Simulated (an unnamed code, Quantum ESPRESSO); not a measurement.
## Quantum ESPRESSO and the unnamed code on the carriers of SnCl2 (invented, CdI2 type)

Wanted: the same band-edge quantities of SnCl2 (invented, CdI2 type) from two programs at one cell.

Method: DFT PBEsol, scalar-relativistic, plane waves, PseudoDojo norm-conserving pseudopotentials, in Quantum ESPRESSO 7.5 and the unnamed code.

## 1. The starting structure

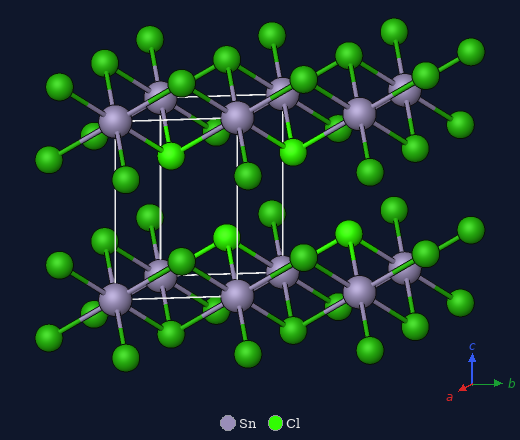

The starting structure, seen slightly off an axis (tin purple, chlorine green). 1×2×1 cells are drawn. Some periodic images of atoms are drawn too.

## 2. Ground state, Quantum ESPRESSO

The self-consistent density of the unstrained cell, on which its band runs build.

scf.in

```
&CONTROL
  calculation = 'scf'
  prefix      = 'x'
  outdir      = './tmp'
  pseudo_dir  = './pseudo'
  tprnfor     = .true.
  tstress     = .true.
/
&SYSTEM
  ibrav       = 0
  nat         = 3
  ntyp        = 2
  ecutwfc     = 72.0
  occupations = 'fixed'
  nbnd        = 16
/
&ELECTRONS
  conv_thr         = 1.0d-12
  mixing_beta      = 0.7
  electron_maxstep = 100
/
ATOMIC_SPECIES
 Sn    118.7100  Sn.upf
 Cl     35.4500  Cl.upf
CELL_PARAMETERS angstrom
     4.172219338    0.000000000    0.000000000
    -2.086109669    3.613247937    0.000000000
     0.000000000    0.000000000    6.154835671
ATOMIC_POSITIONS crystal
 Sn     0.000000000   0.000000000   0.000000000
 Cl     0.333333333   0.666666667   0.245256746
 Cl     0.666666667   0.333333333   0.754743254
K_POINTS automatic
 9 9 4 0 0 0
```

On the command line:

```
> OMP_NUM_THREADS=1 mpirun -n 4 pw.x -nk 4 -in scf.in > scf.out
```

The program printed:

```text
Program PWSCF v.7.5

     This program is part of the open-source Quantum ESPRESSO suite
     for quantum simulation of materials; please cite
         "P. Giannozzi et al., J. Phys.:Condens. Matter 21 395502 (2009);
         "P. Giannozzi et al., J. Phys.:Condens. Matter 29 465901 (2017);
         "P. Giannozzi et al., J. Chem. Phys. 152 154105 (2020);
     in publications or presentations arising from this work. More details at

     Message from routine setup:
     using ibrav=0 with symmetry is DISCOURAGED, use correct ibrav instead

     G-vector sticks info
     --------------------
     sticks:   dense  smooth     PW     G-vecs:    dense   smooth      PW
     Sum        1237    1237    361                51639    51639    7953

     Using Slab Decomposition

     bravais-lattice index     =            0
     lattice parameter (alat)  =       7.8844  a.u.
     unit-cell volume          =     626.1494 (a.u.)^3
     number of atoms/cell      =            3
     number of atomic types    =            2
     number of electrons       =        28.00
     number of Kohn-Sham states=           16
     kinetic-energy cutoff     =      72.0000  Ry
     charge density cutoff     =     288.0000  Ry
     scf convergence threshold =      1.0E-12
     mixing beta               =       0.7000
     number of iterations used =            8  plain     mixing
     Exchange-correlation= PBESOL
                           (   1   4  10   8   0   0   0)

     celldm(1)=   7.884352  celldm(2)=   0.000000  celldm(3)=   0.000000
     celldm(4)=   0.000000  celldm(5)=   0.000000  celldm(6)=   0.000000

     crystal axes: (cart. coord. in units of alat)
               a(1) = (   1.000000   0.000000   0.000000 )
               a(2) = (  -0.500000   0.866025   0.000000 )
               a(3) = (   0.000000   0.000000   1.475195 )

     reciprocal axes: (cart. coord. in units 2 pi/alat)
               b(1) = (  1.000000  0.577350 -0.000000 )
               b(2) = (  0.000000  1.154701  0.000000 )
               b(3) = (  0.000000 -0.000000  0.677877 )

     PseudoPot. # 1 for Sn read from file:
     ./pseudo/Sn.upf
     Pseudo is Norm-conserving + core correction, Zval = 14.0
     Using radial grid of 1628 points,  6 beta functions with:
                l(1) =   0
                l(2) =   0
                l(3) =   1
                l(4) =   1
                l(5) =   2
                l(6) =   2

     PseudoPot. # 2 for Cl read from file:
     ./pseudo/Cl.upf
     Pseudo is Norm-conserving + core correction, Zval =  7.0
     Using radial grid of 1028 points,  6 beta functions with:
                l(1) =   0
                l(2) =   0
                l(3) =   1
                l(4) =   1
                l(5) =   2
                l(6) =   2

     atomic species   valence    mass     pseudopotential
     Sn               14.00   118.71000     Sn( 1.00)
     Cl                7.00    35.45000     Cl( 1.00)

     12 Sym. Ops., with inversion, found

   Cartesian axes

     site n.     atom                  positions (alat units)
         1        Sn     tau(   1) = (   0.0000000   0.0000000   0.0000000  )
         2        Cl     tau(   2) = (  -0.0000000   0.5773503   0.3618014  )
         3        Cl     tau(   3) = (   0.5000000   0.2886751   1.1133932  )

     number of k points=    43
                       cart. coord. in units 2pi/alat
        k(    1) = (   0.0000000   0.0000000   0.0000000), wk =   0.0061728
        k(    2) = (   0.0000000   0.0000000   0.1694692), wk =   0.0123457
        k(    3) = (   0.0000000   0.0000000  -0.3389383), wk =   0.0061728
        k(    4) = (   0.0000000   0.1283001   0.0000000), wk =   0.0370370
        k(    5) = (   0.0000000   0.1283001   0.1694692), wk =   0.0370370
        k(    6) = (   0.0000000   0.1283001  -0.3389383), wk =   0.0370370
        k(    7) = (   0.0000000   0.2566001   0.0000000), wk =   0.0370370
        k(    8) = (   0.0000000   0.2566001   0.1694692), wk =   0.0370370
        k(    9) = (   0.0000000   0.2566001  -0.3389383), wk =   0.0370370
        k(   10) = (   0.0000000   0.3849002   0.0000000), wk =   0.0370370
        k(   11) = (   0.0000000   0.3849002   0.1694692), wk =   0.0370370
        k(   12) = (   0.0000000   0.3849002  -0.3389383), wk =   0.0370370
        k(   13) = (   0.0000000   0.5132002   0.0000000), wk =   0.0370370
        k(   14) = (   0.0000000   0.5132002   0.1694692), wk =   0.0370370
        k(   15) = (   0.0000000   0.5132002  -0.3389383), wk =   0.0370370
        k(   16) = (   0.1111111   0.1924501   0.0000000), wk =   0.0370370
[...]
k(   36) = (   0.3333333   0.5773503  -0.3389383), wk =   0.0123457
        k(   37) = (   0.0000000   0.1283001  -0.1694692), wk =   0.0370370
        k(   38) = (   0.0000000   0.2566001  -0.1694692), wk =   0.0370370
        k(   39) = (   0.0000000   0.3849002  -0.1694692), wk =   0.0370370
        k(   40) = (   0.0000000   0.5132002  -0.1694692), wk =   0.0370370
        k(   41) = (  -0.1111111   0.3207501  -0.1694692), wk =   0.0740741
        k(   42) = (  -0.1111111   0.4490502  -0.1694692), wk =   0.0740741
        k(   43) = (  -0.2222222   0.5132002  -0.1694692), wk =   0.0740741

     Dense  grid:    51639 G-vectors     FFT dimensions: (  45,  45,  64)

     Initial potential from superposition of free atoms

     starting charge      27.9986, renormalised to      28.0000
     Starting wfcs are   17 randomized atomic wfcs

     per-process dynamical memory:    54.4 Mb

     Self-consistent Calculation

     iteration #  1     ecut=    72.00 Ry     beta= 0.70
     Davidson diagonalization with overlap
     ethr =  1.00E-02,  avg # of iterations =  2.0

     Threshold (ethr) on eigenvalues was too large:
     Diagonalizing with lowered threshold

     Davidson diagonalization with overlap
     ethr =  4.77E-04,  avg # of iterations =  2.5

     total energy              =    -222.84980074 Ry
     estimated scf accuracy    <       0.11779908 Ry

     iteration #  2     ecut=    72.00 Ry     beta= 0.70
     Davidson diagonalization with overlap
     ethr =  4.21E-04,  avg # of iterations =  2.9

     total energy              =    -222.88002059 Ry
     estimated scf accuracy    <       0.10110039 Ry

     iteration #  3     ecut=    72.00 Ry     beta= 0.70
     Davidson diagonalization with overlap
     ethr =  3.61E-04,  avg # of iterations =  2.0

     total energy              =    -222.90102791 Ry
     estimated scf accuracy    <       0.00063810 Ry

     iteration #  4     ecut=    72.00 Ry     beta= 0.70
     Davidson diagonalization with overlap
[...]
estimated scf accuracy    <       0.00000001 Ry

     iteration #  8     ecut=    72.00 Ry     beta= 0.70
     Davidson diagonalization with overlap
     ethr =  5.06E-11,  avg # of iterations =  5.1

     total energy              =    -222.90131845 Ry
     estimated scf accuracy    <       0.00000003 Ry

     iteration #  9     ecut=    72.00 Ry     beta= 0.70
     Davidson diagonalization with overlap
     ethr =  5.06E-11,  avg # of iterations =  3.0

     total energy              =    -222.90131846 Ry
     estimated scf accuracy    <          4.0E-09 Ry

     iteration # 10     ecut=    72.00 Ry     beta= 0.70
     Davidson diagonalization with overlap
     ethr =  1.43E-11,  avg # of iterations =  2.0

     total energy              =    -222.90131846 Ry
     estimated scf accuracy    <          6.3E-10 Ry

     iteration # 11     ecut=    72.00 Ry     beta= 0.70
     Davidson diagonalization with overlap
     ethr =  2.23E-12,  avg # of iterations =  3.1

     total energy              =    -222.90131846 Ry
     estimated scf accuracy    <          1.7E-11 Ry

     iteration # 12     ecut=    72.00 Ry     beta= 0.70
     Davidson diagonalization with overlap
     ethr =  1.00E-13,  avg # of iterations =  2.6

     End of self-consistent calculation

          k = 0.0000 0.0000 0.0000 (  6487 PWs)   bands (ev):

   -17.3884 -17.3749 -17.3749 -17.3674 -17.3674 -11.4903 -10.9272  -2.7555
     0.9209   0.9209   0.9578   0.9578   1.5052   1.9890   5.4863   7.2313

          k = 0.0000 0.0000 0.1695 (  6481 PWs)   bands (ev):

   -17.3884 -17.3749 -17.3749 -17.3674 -17.3674 -11.4489 -10.9779  -2.6855
     0.8780   0.8780   1.0081   1.0081   1.0511   2.4534   5.3909   7.1764

          k = 0.0000 0.0000-0.3389 (  6488 PWs)   bands (ev):

   -17.3883 -17.3749 -17.3749 -17.3674 -17.3674 -11.3963 -11.0396  -2.6112
     0.7786   0.8565   0.8565   1.0371   1.0371   2.7413   5.2851   7.1232

          k = 0.0000 0.1283 0.0000 (  6465 PWs)   bands (ev):

   -17.3872 -17.3781 -17.3748 -17.3677 -17.3656 -11.4497 -10.9100  -2.7858
     0.4356   0.6887   0.8390   1.0982   1.4837   2.3864   5.7840   6.9545

          k = 0.0000 0.1283 0.1695 (  6471 PWs)   bands (ev):

   -17.3872 -17.3781 -17.3748 -17.3677 -17.3656 -11.4098 -10.9581  -2.7393
     0.5329   0.7461   0.7939   1.0356   1.1956   2.6002   5.7140   7.0138

          k = 0.0000 0.1283-0.3389 (  6490 PWs)   bands (ev):

   -17.3871 -17.3781 -17.3748 -17.3677 -17.3656 -11.3594 -11.0166  -2.6845
     0.5364   0.7274   0.8302   0.9610   1.0638   2.7895   5.6056   7.1009

          k = 0.0000 0.2566 0.0000 (  6450 PWs)   bands (ev):

   -17.3878 -17.3830 -17.3752 -17.3680 -17.3603 -11.3390 -10.8709  -2.8992
    -0.1321   0.4048   0.4877   1.1597   1.4030   2.8185   6.1718   6.9355

          k = 0.0000 0.2566 0.1695 (  6476 PWs)   bands (ev):

   -17.3878 -17.3830 -17.3752 -17.3680 -17.3603 -11.3035 -10.9117  -2.9061
     0.0760   0.4699   0.4770   1.0751   1.1836   2.7237   6.2940   7.0937

          k = 0.0000 0.2566-0.3389 (  6446 PWs)   bands (ev):

[...]
k = 0.0000 0.3849 0.0000 (  6462 PWs)   bands (ev):

[...]
k = 0.0000 0.3849 0.1695 (  6465 PWs)   bands (ev):

[...]
k = 0.0000 0.3849-0.3389 (  6456 PWs)   bands (ev):

[...]
k = 0.0000 0.5132 0.0000 (  6470 PWs)   bands (ev):

[...]
k = 0.0000 0.5132 0.1695 (  6447 PWs)   bands (ev):

[...]
k = 0.0000 0.5132-0.3389 (  6444 PWs)   bands (ev):

[...]
k = 0.1111 0.1925 0.0000 (  6459 PWs)   bands (ev):

[...]
k = 0.1111 0.1925 0.1695 (  6476 PWs)   bands (ev):

[...]
k = 0.1111 0.1925-0.3389 (  6488 PWs)   bands (ev):

[...]
k = 0.1111 0.3208 0.0000 (  6450 PWs)   bands (ev):

[...]
k = 0.1111 0.3208 0.1695 (  6458 PWs)   bands (ev):

[...]
k = 0.1111 0.3208-0.3389 (  6474 PWs)   bands (ev):

[...]
k = 0.1111 0.4491 0.0000 (  6451 PWs)   bands (ev):

[...]
k = 0.1111 0.4491 0.1695 (  6456 PWs)   bands (ev):

[...]
k = 0.1111 0.4491-0.3389 (  6444 PWs)   bands (ev):

[...]
k = 0.1111 0.5774 0.0000 (  6480 PWs)   bands (ev):

[...]
k = 0.1111 0.5774 0.1695 (  6450 PWs)   bands (ev):

[...]
k = 0.1111 0.5774-0.3389 (  6438 PWs)   bands (ev):

[...]
k = 0.2222 0.3849 0.0000 (  6449 PWs)   bands (ev):

[...]
k = 0.2222 0.3849 0.1695 (  6445 PWs)   bands (ev):

[...]
k = 0.2222 0.3849-0.3389 (  6458 PWs)   bands (ev):

[...]
k = 0.2222 0.5132 0.0000 (  6469 PWs)   bands (ev):

[...]
k = 0.2222 0.5132 0.1695 (  6452 PWs)   bands (ev):

[...]
k = 0.2222 0.5132-0.3389 (  6462 PWs)   bands (ev):

[...]
k = 0.3333 0.5774 0.0000 (  6480 PWs)   bands (ev):

[...]
k = 0.3333 0.5774 0.1695 (  6447 PWs)   bands (ev):

[...]
k = 0.3333 0.5774-0.3389 (  6468 PWs)   bands (ev):

[...]
k = 0.0000 0.1283-0.1695 (  6471 PWs)   bands (ev):

[...]
k = 0.0000 0.2566-0.1695 (  6476 PWs)   bands (ev):

[...]
k = 0.0000 0.3849-0.1695 (  6465 PWs)   bands (ev):

[...]
k = 0.0000 0.5132-0.1695 (  6447 PWs)   bands (ev):

   -17.4031 -17.3807 -17.3766 -17.3661 -17.3498 -11.0565 -10.8571  -3.2503
    -0.8686   0.0756   0.3691   1.0780   1.2143   2.7768   6.2536   7.9277

          k =-0.1111 0.3208-0.1695 (  6458 PWs)   bands (ev):

   -17.3917 -17.3822 -17.3765 -17.3679 -17.3567 -11.2144 -10.8804  -3.0055
    -0.4475   0.1448   0.5322   0.9797   1.3287   2.9728   6.3506   7.1635

          k =-0.1111 0.4491-0.1695 (  6456 PWs)   bands (ev):

   -17.3989 -17.3802 -17.3779 -17.3666 -17.3525 -11.0848 -10.8577  -3.1879
    -0.7712  -0.0097   0.3482   0.9763   1.2838   2.9485   6.4150   7.6332

          k =-0.2222 0.5132-0.1695 (  6452 PWs)   bands (ev):

   -17.3961 -17.3833 -17.3775 -17.3647 -17.3551 -10.9911 -10.8685  -3.2647
    -0.6940  -0.3428   0.1304   0.9519   1.2201   3.0478   6.9853   7.5854

     highest occupied, lowest unoccupied level (ev):     3.2281    5.2851

!    total energy              =    -222.90131846 Ry
     estimated scf accuracy    <          4.1E-13 Ry

     The total energy is the sum of the following terms:
     one-electron contribution =    -105.54572775 Ry
     hartree contribution      =      65.24251837 Ry
     xc contribution           =     -61.29021857 Ry
     ewald contribution        =    -121.30789050 Ry

     convergence has been achieved in  12 iterations

     Forces acting on atoms (cartesian axes, Ry/au):

     atom    1 type  1   force =     0.00000000   -0.00000000    0.00000000
     atom    2 type  2   force =     0.00000000    0.00000000   -0.00000077
     atom    3 type  2   force =    -0.00000000    0.00000000    0.00000077

     Total force =     0.000001     Total SCF correction =     0.000001
     SCF correction compared to forces is large: reduce conv_thr to get better values

     Computing stress (Cartesian axis) and pressure

          total   stress  (Ry/bohr**3)                   (kbar)     P=        2.10
   0.00002013   0.00000000   0.00000000            2.96        0.00        0.00
   0.00000000   0.00002013   0.00000000            0.00        2.96        0.00
  -0.00000000  -0.00000000   0.00000251           -0.00       -0.00        0.37

     Writing all to output data dir ./tmp/x.save/ :
     XML data file, charge density, pseudopotentials, collected wavefunctions

   JOB DONE.
```

The job ended after 27 s (4 MPI ranks of Arm Neoverse V1, shared host; peak memory 0.11 GiB).

Numbers from this step:

```
free energy                  : -3032.7269 eV
energy per atom              : -1010.9090 eV
volume per atom              : 30.93 Å³
pressure                     : 0.2097 GPa
gap on the ground-state mesh : 2.057 eV
```

At this level the gap is 2.06 eV on the k-mesh of the self-consistent run, which can miss the band edges.

(Part 1 of 4 ends here.)

[Launcher and loader lines and one remark on files are left out of these logs.]

[Logs are printed without paths, hosts, clocks, repeated set-up lines and the standing remarks that a program may print on its own settings, such as how far it seeks lower states.]

[Hosts, paths, dates, database ids (printed as entryN), source tags and the programs' standing remarks are cut or masked in the printed files.]
